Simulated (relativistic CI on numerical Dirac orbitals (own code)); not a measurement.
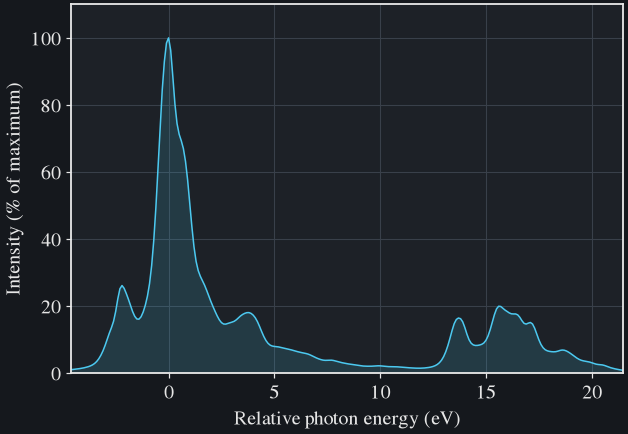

L₂,₃ X-ray absorption of nominal Co⁴⁺ (d⁵) with Δ = −0.2, U_dd = 7, U_pd = 8, 10Dq = 1.4 (ligand 1.4), V(eg) = 1.65, V(t2g) = −0.83 eV, final-state hopping scaled by 0.8. Charge-transfer multiplet model of a cubic metal–ligand cluster, up to 2 ligand holes (L), atomic integrals computed for Dirac–Coulomb–Breit ions and scaled by 0.9, 300 K, Voigt broadening (Lorentzian 0.4 eV, Gaussian 0.3 eV). Energies are counted from the highest peak in the lower part of the range.

Question: What does the figure show?

Answer: The main maxima lie at −2.2 eV (26), 0.0 eV (100), 3.8 eV (18), 13.7 eV (16) and 15.6 eV (20), heights in % of the largest. The features below about 12 eV belong to the L₃ edge, those above mostly to the L₂ edge. The ground state is 67 % d⁵, 31 % d⁶L and 2 % d⁷L², with 5.35 d electrons and S = 2.50.
